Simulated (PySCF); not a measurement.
**C5H9BO2S: density, localisation and related maps**

```tsv
atom	x (Å)	y (Å)	z (Å)
C	-2.3854	0.8251	-0.4737
C	-1.6446	-0.3165	0.1112
S	-2.2396	-1.2267	1.3165
C	-0.2710	-0.6079	-0.4366
C	0.7975	-0.2199	0.6022
C	2.1783	-0.4221	-0.0165
O	2.2929	0.2409	-1.2596
B	1.1917	0.4666	-2.0017
O	-0.0585	0.0800	-1.6507
H	-2.5403	0.6438	-1.5380
H	-3.3404	0.9638	0.0254
H	-1.7863	1.7335	-0.4005
H	-0.1948	-1.6897	-0.6277
H	0.6667	0.8350	0.8558
H	0.6814	-0.8243	1.5007
H	2.9563	-0.0163	0.6386
H	2.3727	-1.4909	-0.1714
H	1.3148	1.0320	-3.0151
```

Geometry: GFN2-xTB.

Theory: PBE0/pcSseg-1, SCF density, gas phase, non-relativistic in PySCF.

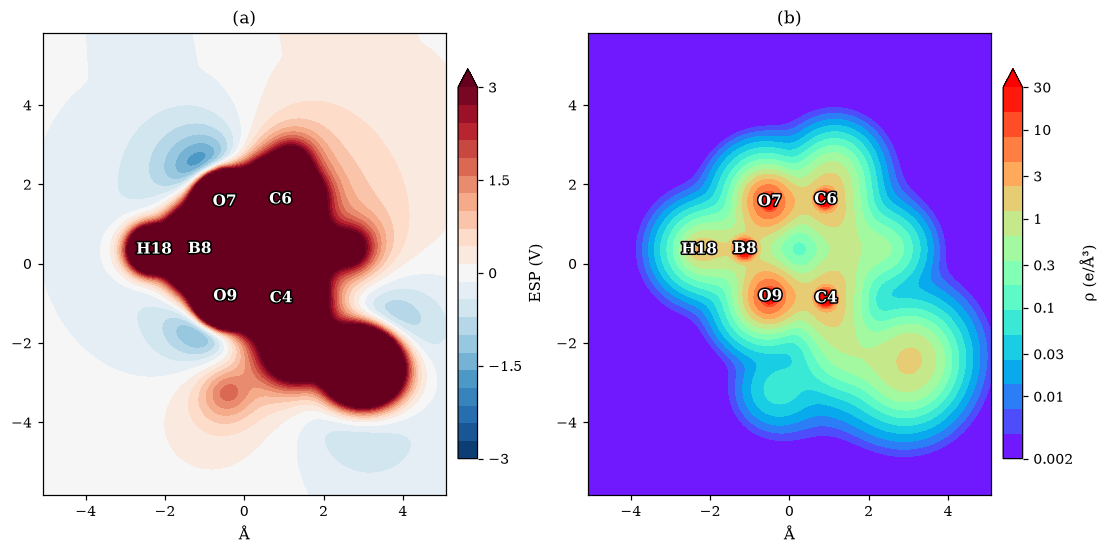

Figure 1. (a) molecular electrostatic potential; (b) total electron density on the plane of atoms O7, B8 and H18.

Q: Describe what can be read from this map.

A:
- The section cuts through C, O, B and H sites.
- B–O (1.35 Å): the density is about 2.2 e/Å³ at the midpoint.
- C–O (1.41 Å): ρ at the midpoint is about 2 e/Å³, with its minimum of 1.8 e/Å³ about 0.5 Å from C.
- B–H (1.17 Å): ρ is about 1.4 e/Å³ halfway.
- In this plane, outside the dense part of the molecule, the potential is most negative (−1.7 V) near O7.

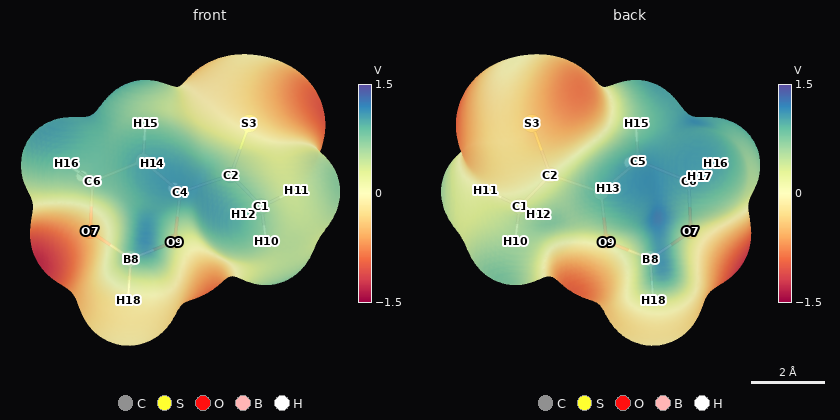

Figure 2. The molecular electrostatic potential painted on the density surface at 0.002 e/bohr³, seen from the front and from behind; the colour scale runs from red (negative) to blue (positive).

Q: Where is the surface potential most negative and most positive?

A: The most negative region (about −1.2 V) lies over O7, the most positive (about +1.2 V) over the B, C and H atoms. O7 is a likely acceptor of a hydrogen bond.

The PBE0/pcSseg-1 NMR shielding run behind this (18 atoms in its input) took 94 s of wall time on one thread of Arm Neoverse N1, with a peak memory of 0.96 GiB. The host was shared with other jobs.
